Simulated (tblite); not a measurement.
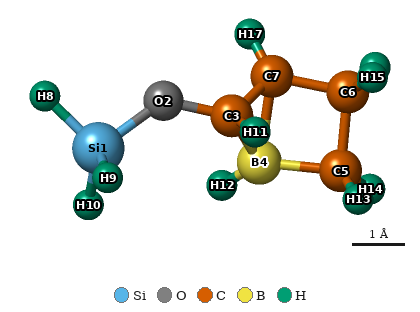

Figure 1. The structure as given in the input (ball-and-stick view, seen at a tilt; atoms are numbered from 1 in the order of the input).

**C$_{4}$H$_{10}$BOSi: frequency calculation**

C$_{4}$H$_{10}$BOSi, multiplicity 2, computed with GFN2-xTB harmonic vibrations, gas phase (tblite 0.8.0).

It belongs to a series of runs on one base structure; here: H removed from sp3 C.

**Input file**
```
{"job": {"kind": "ir", "xc": "GFN2-xTB", "basis": "xTB"}, "charge": 0, "multiplicity": 2}
Si     3.004377    -0.421512     0.186526
O      1.668009     0.162567     0.894029
C      0.423862     0.430027     0.393076
B     -0.607874    -0.832389     0.016084
C     -1.937110    -0.150211    -0.559354
C     -2.006146     0.783345     0.677787
C     -0.701740     0.337037     1.286585
H      3.897834    -0.383074     1.333182
H      3.435570     0.448794    -0.913054
H      2.789068    -1.764109    -0.355011
H      0.430138     1.204160    -0.374009
H     -0.285710    -1.950693     0.102452
H     -1.853490     0.413676    -1.488483
H     -2.815215    -0.786600    -0.651516
H     -2.033304     1.848601     0.434040
H     -2.850656     0.550500     1.323562
H     -0.564609     0.121912     2.333656
```

The first line tells a small driver script what to run in tblite; the rest is the geometry in Å.

Machine: 1 CPU thread, shared host.

Command:
```bash
OMP_NUM_THREADS=1 python <driver script> task.json out
```

**The program's output**
```
mode    cm-1     km/mol
  1      41.6      1.68
  2     107.7      0.99
  3     110.2      0.62
  4     190.3      0.52
  5     239.4      9.20
  6     319.7      1.21
  7     388.3      6.11
  8     420.0     45.61
  9     528.9      7.31
 10     599.7     66.25
 11     634.7      0.83
 12     640.1     79.36
 13     717.5     20.01
 14     744.7    218.02
 15     776.2     43.85
 16     793.8     60.98
 17     802.0    229.77
 18     832.6    196.37
 19     841.5     31.19
 20     854.3    148.31
 21     911.2     20.05
 22     968.0     76.66
 23     998.2     33.54
 24    1019.6      1.30
 25    1042.7     56.65
 26    1091.2     63.91
 27    1154.3     55.53
 28    1179.5     69.07
 29    1183.6     91.38
 30    1210.8    124.15
 31    1250.6      9.36
 32    1263.3      1.93
 33    1414.1     56.02
 34    1470.4      0.61
 35    1488.0      1.36
 36    2216.6    370.00
 37    2260.2    203.83
 38    2343.2    253.47
 39    2664.7    135.80
 40    2918.5     33.38
 41    2935.2     51.03
 42    2977.2     50.11
 43    3007.0     28.38
 44    3018.1     66.96
 45    3089.4     26.49
```

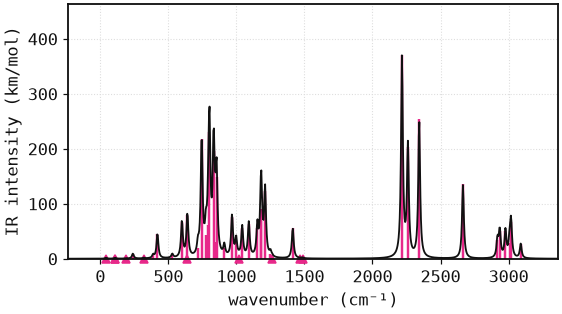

Figure 2. Harmonic infrared spectrum, unscaled: sticks (degenerate modes added up, dark ones marked on the axis) with a Lorentzian envelope of 16 cm⁻¹ full width, scaled to the tallest stick. 45 modes from 42 to 3089 cm⁻¹, none imaginary. The strongest line is at 2217 cm⁻¹ (370 km/mol).

**Summary**

```tsv
quantity	value
outcome	converged
total energy	−562.3242 eV
zero-point energy	79.5680 kcal/mol
wall time	0.56 s
peak memory	0.18 GiB
```

Hardware used: one thread of Arm Neoverse V1. The machine was shared with other jobs.
